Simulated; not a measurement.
Geometry relaxation, with input and output: WH4O3F3 (part 1 of 2)

WH4O3F3, multiplicity 2, computed with UKS PBE/def2-SVP.

The run did not end well. The input holds or restrains some coordinates. It belongs to a series of runs on one base structure; here: pulled along the bonds that form and break, towards end A.

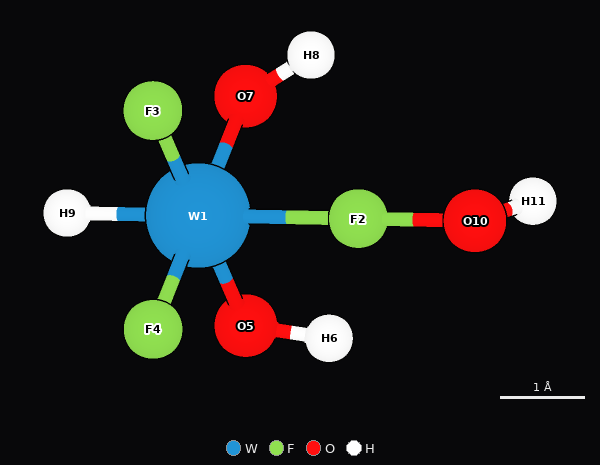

Figure 1. The input geometry (ball-and-stick view, seen at a tilt; atoms are numbered from 1 in the order of the input). Sticks mark near contacts.

### What the run reported

```csv
quantity,value
outcome,not converged
hardware,"4 threads of Arm Neoverse V1, 24 GiB of memory available, shared host"
wall time,3.2 min (CPU time 12 min)
peak memory,0.4 GiB
```

### Diagnosis

The run did not converge: “geometry relaxation did not converge after 25 steps: max|allowed force component| = 9.44e-1 eV/Å without the restraints, 4.15e-1 eV/Å with the forces of `relax.restrain` added, the figure compared with `relax.f_tol` (threshold 1.5e-1). Raise `relax.max_steps` over both its present limit and 25, loosen `relax.f_tol`, or start from a geometry closer to equilibrium …” Its last values are not results.

### The input
```yaml
crystal:
  periodic: [false, false, false]
  atoms:
    - { symbol: W, position_ang: [0.0, 0.0, 0.0] }
    - { symbol: F, position_ang: [0.0, 0.0, 2.1] }
    - { symbol: F, position_ang: [1.85, 0.0, 0.0] }
    - { symbol: F, position_ang: [0.0, 1.85, 0.0] }
    - { symbol: O, position_ang: [-1.94, 0.0, 0.0] }
    - { symbol: H, position_ang: [-2.2771, -0.1263, 0.9437] }
    - { symbol: O, position_ang: [0.0, -1.94, 0.0] }
    - { symbol: H, position_ang: [0.3816, -2.2771, 0.8723] }
    - { symbol: H, position_ang: [0.0, 0.0, -1.72] }
    - { symbol: O, position_ang: [0.0, 0.0, 3.63] }
    - { symbol: H, position_ang: [-0.5144, -0.8011, 3.9671] }
magnetization:
  spin_polarized: true
  initial_magnetization: 1
basis:
  gaussian: { orbitals: def2-SVP }
hamiltonian:
  xc: pbe
relax:
  f_tol: 0.15
  max_steps: 25
  restrain:
    - { distance: [1, 9], at: 2.43, k: 30.0 }
    - { distance: [0, 1], at: 1.85, k: 30.0 }
```

Launch command:
```bash
dft run input.yaml --threads 4 --pin off --max-ram 5120MiB --backend cpu --events-out ev --progress --plain --runs-dir out
```

### Log
```
The last accepted step is kept in [file] (removed where the run ends without a failure and the disk answers)
Engine: dft, aarch64-unknown-linux-gnu
Functional definition: PBE
  parameter kappa = 0.804
  parameter beta = 0.06672455060314922
  exchange = pbe_x(kappa = kappa, mu = beta*pi^2/3)
  correlation = pbe_c(beta = beta)
1412 factors; their error is unknown
mean field evaluation 1: about -16135.6016 eV, gradient 7.6e1 eV
mean field evaluation 2: about -15658.5691 eV, gradient 2.7e2 eV
mean field evaluation 4: about -16075.0602 eV, gradient 1.1e2 eV
mean field evaluation 8: about -16157.9719 eV, gradient 4.6e-1 eV
mean field evaluation 16: about -16158.1036 eV, gradient 2.8e-2 eV
mean field evaluation 32: about -16145.0954 eV, gradient 4.1e1 eV
mean field evaluation 64: about -16157.7929 eV, gradient 3.5e0 eV
mean field evaluation 96: about -16158.0719 eV, gradient 2.3e-5 eV
mean field -16158.10368723 eV, -593.7993581498 hartree, gradient 1.4e-6 eV, S^2 0.758201; 10 other end points of the search recorded, 0 dependent functions left out
the calculation of the forces begins
reference -16158.10375968 eV, -593.7993608121 hartree; 35, 34 occupied and 101, 102 virtual orbitals, 1412 factors
relax step   1: F+E_penalty+E_count = -16158.10368723 eV  Δ(F+E_penalty+E_count) = +0.000e0 eV  max|allowed force component| = 6.235e0 eV/Å  E_restraint = 13.08750000 eV  max|allowed force component, restraints' pulls added| = 3.923e1 eV/Å  Δτ_max = 0.0000 Å  (548 SCF iters, accepted)
  distance F 1 - O 9 = 1.5300 Å
  distance W 0 - F 1 = 2.1000 Å
these checks for a lower state are left out or cut short: starts, cluster_reference, orbital_swaps, neighbouring_geometries, increment
1412 factors; their error is unknown
mean field evaluation 128: about -16159.8884 eV, gradient 2.9e-1 eV
mean field -16159.88883204 eV, -593.8649610114 hartree, gradient 3.3e-5 eV, S^2 0.762779; 1 other end points of the search recorded, 0 dependent functions left out
[... from here on the field's lines of each further geometry are left out, up to the last ...]
relax step   2: F+E_penalty+E_count = -16159.88883204 eV  Δ(F+E_penalty+E_count) = -1.785e0 eV  max|allowed force component| = 2.201e0 eV/Å  E_restraint = 4.34485747 eV  max|allowed force component, restraints' pulls added| = 1.973e1 eV/Å  Δτ_max = 0.1923 Å  (82 SCF iters, accepted)
relax step   3: F+E_penalty+E_count = -16160.04816119 eV  Δ(F+E_penalty+E_count) = -1.593e-1 eV  max|allowed force component| = 3.911e0 eV/Å  E_restraint = 0.61004153 eV  max|allowed force component, restraints' pulls added| = 6.348e0 eV/Å  Δτ_max = 0.1948 Å  (55 SCF iters, accepted)
relax step   4: F+E_penalty+E_count = -16160.38277330 eV  Δ(F+E_penalty+E_count) = -3.346e-1 eV  max|allowed force component| = 1.882e0 eV/Å  E_restraint = 0.03019336 eV  max|allowed force component, restraints' pulls added| = 9.518e-1 eV/Å  Δτ_max = 0.1948 Å  (73 SCF iters, accepted)
relax step   5: F+E_penalty+E_count = -16160.55556987 eV  Δ(F+E_penalty+E_count) = -1.728e-1 eV  max|allowed force component| = 1.395e0 eV/Å  E_restraint = 0.03374633 eV  max|allowed force component, restraints' pulls added| = 8.868e-1 eV/Å  Δτ_max = 0.1943 Å  (78 SCF iters, accepted)
relax step   6: F+E_penalty+E_count = -16160.67486658 eV  Δ(F+E_penalty+E_count) = -1.193e-1 eV  max|allowed force component| = 1.307e0 eV/Å  E_restraint = 0.03901344 eV  max|allowed force component, restraints' pulls added| = 1.079e0 eV/Å  Δτ_max = 0.1988 Å  (80 SCF iters, accepted)
relax step   7: F+E_penalty+E_count = -16160.77947566 eV  Δ(F+E_penalty+E_count) = -1.046e-1 eV  max|allowed force component| = 1.240e0 eV/Å  E_restraint = 0.03781719 eV  max|allowed force component, restraints' pulls added| = 1.240e0 eV/Å  Δτ_max = 0.1970 Å  (77 SCF iters, accepted)
relax step   8: F+E_penalty+E_count = -16160.91486256 eV  Δ(F+E_penalty+E_count) = -1.354e-1 eV  max|allowed force component| = 1.177e0 eV/Å  E_restraint = 0.03431243 eV  max|allowed force component, restraints' pulls added| = 7.444e-1 eV/Å  Δτ_max = 0.2000 Å  (68 SCF iters, accepted)
relax step   9: F+E_penalty+E_count = -16161.00903088 eV  Δ(F+E_penalty+E_count) = -9.417e-2 eV  max|allowed force component| = 6.432e-1 eV/Å  E_restraint = 0.03692746 eV  max|allowed force component, restraints' pulls added| = 7.683e-1 eV/Å  Δτ_max = 0.1947 Å  (69 SCF iters, accepted)
relax step  10: F+E_penalty+E_count = -16161.04730575 eV  Δ(F+E_penalty+E_count) = -3.827e-2 eV  max|allowed force component| = 1.469e0 eV/Å  E_restraint = 0.02188341 eV  max|allowed force component, restraints' pulls added| = 4.272e-1 eV/Å  Δτ_max = 0.1999 Å  (95 SCF iters, accepted)
relax step  11: F+E_penalty+E_count = -16161.06417721 eV  Δ(F+E_penalty+E_count) = -1.687e-2 eV  max|allowed force component| = 8.651e-1 eV/Å  E_restraint = 0.03197403 eV  max|allowed force component, restraints' pulls added| = 9.902e-1 eV/Å  Δτ_max = 0.1931 Å  (63 SCF iters, accepted)
relax step  12: F+E_penalty+E_count = -16161.04904258 eV  Δ(F+E_penalty+E_count) = +1.513e-2 eV  max|allowed force component| = 1.723e0 eV/Å  E_restraint = 0.01687896 eV  max|allowed force component, restraints' pulls added| = 1.723e0 eV/Å  Δτ_max = 0.1917 Å  (66 SCF iters, rejected (line search))
relax step  13: F+E_penalty+E_count = -16161.09546143 eV  Δ(F+E_penalty+E_count) = -3.128e-2 eV  max|allowed force component| = 8.116e-1 eV/Å  E_restraint = 0.02498735 eV  max|allowed force component, restraints' pulls added| = 5.394e-1 eV/Å  Δτ_max = 0.0958 Å  (61 SCF iters, accepted)
relax step  14: F+E_penalty+E_count = -16161.10805767 eV  Δ(F+E_penalty+E_count) = -1.260e-2 eV  max|allowed force component| = 9.611e-1 eV/Å  E_restraint = 0.02059333 eV  max|allowed force component, restraints' pulls added| = 1.855e-1 eV/Å  Δτ_max = 0.0962 Å  (61 SCF iters, accepted)
relax step  15: F+E_penalty+E_count = -16161.12334397 eV  Δ(F+E_penalty+E_count) = -1.529e-2 eV  max|allowed force component| = 9.319e-1 eV/Å  E_restraint = 0.02102509 eV  max|allowed force component, restraints' pulls added| = 1.295e-1 eV/Å  Δτ_max = 0.1500 Å  (64 SCF iters, accepted)
relax step  16: F+E_penalty+E_count = -16161.12815853 eV  Δ(F+E_penalty+E_count) = -4.815e-3 eV  max|allowed force component| = 1.184e0 eV/Å  E_restraint = 0.02828466 eV  max|allowed force component, restraints' pulls added| = 1.427e0 eV/Å  Δτ_max = 0.1950 Å  (64 SCF iters, rejected (line search))
relax step  17: F+E_penalty+E_count = -16161.13418786 eV  Δ(F+E_penalty+E_count) = -1.084e-2 eV  max|allowed force component| = 9.274e-1 eV/Å  E_restraint = 0.02332158 eV  max|allowed force component, restraints' pulls added| = 3.681e-1 eV/Å  Δτ_max = 0.0951 Å  (67 SCF iters, accepted)
relax step  18: F+E_penalty+E_count = -16161.14386128 eV  Δ(F+E_penalty+E_count) = -9.673e-3 eV  max|allowed force component| = 9.345e-1 eV/Å  E_restraint = 0.02249200 eV  max|allowed force component, restraints' pulls added| = 2.760e-1 eV/Å  Δτ_max = 0.1000 Å  (67 SCF iters, accepted)
relax step  19: F+E_penalty+E_count = -16161.15234952 eV  Δ(F+E_penalty+E_count) = -8.488e-3 eV  max|allowed force component| = 9.585e-1 eV/Å  E_restraint = 0.02337465 eV  max|allowed force component, restraints' pulls added| = 9.986e-1 eV/Å  Δτ_max = 0.1465 Å  (69 SCF iters, accepted)
relax step  20: F+E_penalty+E_count = -16161.18510614 eV  Δ(F+E_penalty+E_count) = -3.276e-2 eV  max|allowed force component| = 9.821e-1 eV/Å  E_restraint = 0.02298018 eV  max|allowed force component, restraints' pulls added| = 3.721e-1 eV/Å  Δτ_max = 0.2000 Å  (53 SCF iters, accepted)
relax step  21: F+E_penalty+E_count = -16161.21487345 eV  Δ(F+E_penalty+E_count) = -2.977e-2 eV  max|allowed force component| = 9.228e-1 eV/Å  E_restraint = 0.02393125 eV  max|allowed force component, restraints' pulls added| = 2.906e-1 eV/Å  Δτ_max = 0.2000 Å  (57 SCF iters, accepted)
relax step  22: F+E_penalty+E_count = -16161.22804207 eV  Δ(F+E_penalty+E_count) = -1.317e-2 eV  max|allowed force component| = 1.033e0 eV/Å  E_restraint = 0.02457324 eV  max|allowed force component, restraints' pulls added| = 1.178e0 eV/Å  Δτ_max = 0.1949 Å  (57 SCF iters, accepted)
relax step  23: F+E_penalty+E_count = -16161.26086626 eV  Δ(F+E_penalty+E_count) = -3.282e-2 eV  max|allowed force component| = 9.519e-1 eV/Å  E_restraint = 0.02383704 eV  max|allowed force component, restraints' pulls added| = 8.537e-1 eV/Å  Δτ_max = 0.1526 Å  (51 SCF iters, accepted)
the calculation of the forces begins
reference -16161.29907296 eV, -593.9167864094 hartree; 35, 34 occupied and 101, 102 virtual orbitals, 1412 factors
relax step  24: F+E_penalty+E_count = -16161.29899973 eV  Δ(F+E_penalty+E_count) = -3.813e-2 eV  max|allowed force component| = 9.201e-1 eV/Å  E_restraint = 0.02915511 eV  max|allowed force component, restraints' pulls added| = 6.041e-1 eV/Å  Δτ_max = 0.1908 Å  (51 SCF iters, accepted)
  distance F 1 - O 9 = 2.4438 Å
  distance W 0 - F 1 = 1.8919 Å
these checks for a lower state are left out or cut short: starts, cluster_reference, orbital_swaps, neighbouring_geometries, increment
1412 factors; their error is unknown
mean field -16161.32638113 eV, -593.9177899660 hartree, gradient 3.9e-6 eV, S^2 0.752174; 0 other end points of the search recorded, 0 dependent functions left out
the calculation of the forces begins
reference -16161.32645455 eV, -593.9177926642 hartree; 35, 34 occupied and 101, 102 virtual orbitals, 1412 factors
relax step  25: F+E_penalty+E_count = -16161.32638113 eV  Δ(F+E_penalty+E_count) = -2.738e-2 eV  max|allowed force component| = 9.438e-1 eV/Å  E_restraint = 0.02921452 eV  max|allowed force component, restraints' pulls added| = 4.150e-1 eV/Å  Δτ_max = 0.1855 Å  (53 SCF iters, accepted)
  distance F 1 - O 9 = 2.4402 Å
  distance W 0 - F 1 = 1.8929 Å
```

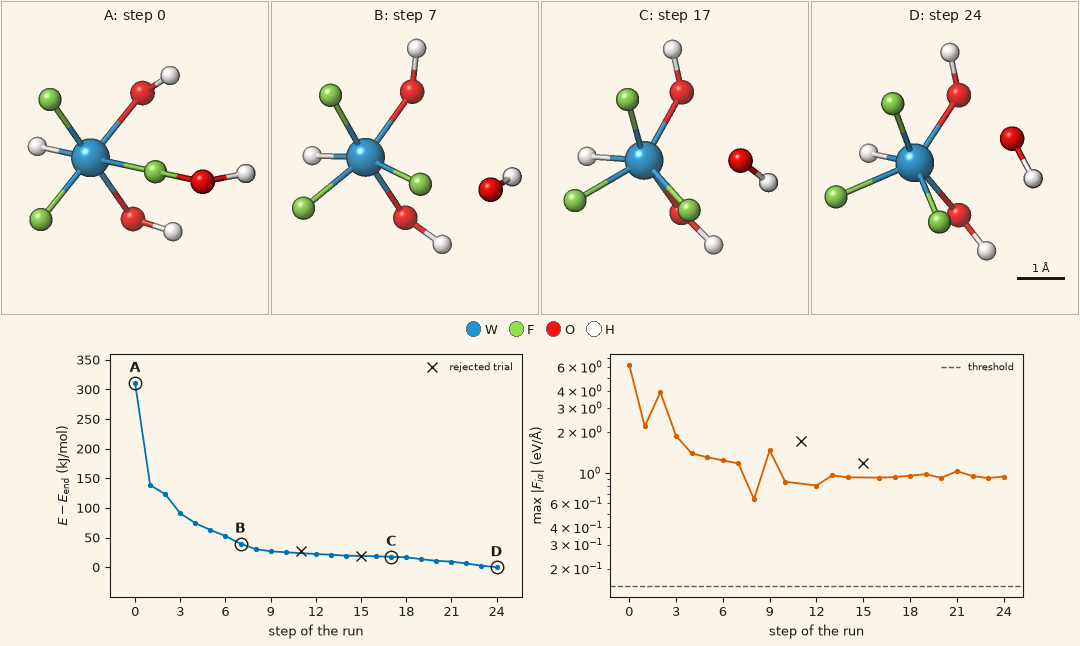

Figure 2. Frames of the restrained relaxation (ball-and-stick view, seen at a tilt) above the curves, on which the letters mark them (the first geometry is step 0 here and step 1 in the log).

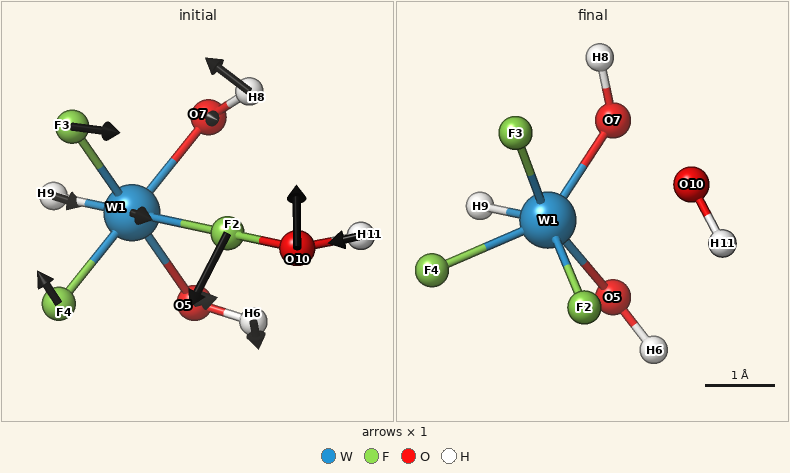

Figure 3. Before (left) and after (right) the restrained relaxation, at one scale (ball-and-stick view, seen at a tilt). The black arrows give the displacements, at true length. The relaxation stopped without meeting its thresholds, so the last structure isn't shown to be converged. The atom that moves furthest after the best rigid fit is F2 (1.22 Å). Largest moves by element: F 1.22 Å, O 1.11 Å, H 0.85 Å, W 0.40 Å. Among the contacts that change: F2–O10 1.530 → 2.440 Å, W1–F2 2.100 → 1.893 Å, W1–O5 1.940 → 1.878 Å, W1–O7 1.940 → 1.890 Å. Among the angles that change: F2–W1–O7 90.0° → 130.1°, F2–W1–H9 180.0° → 142.7°, F4–W1–O7 180.0° → 146.9°. After 24 geometry steps the energy has fallen by 310.9 kJ/mol. Largest force component: 6.2 eV/Å at the start, 0.94 eV/Å at the end. The line search rejected the trial steps at points 11, 15 (counted from 0) and went back. (Atoms are counted from 1 in the order of the input.)
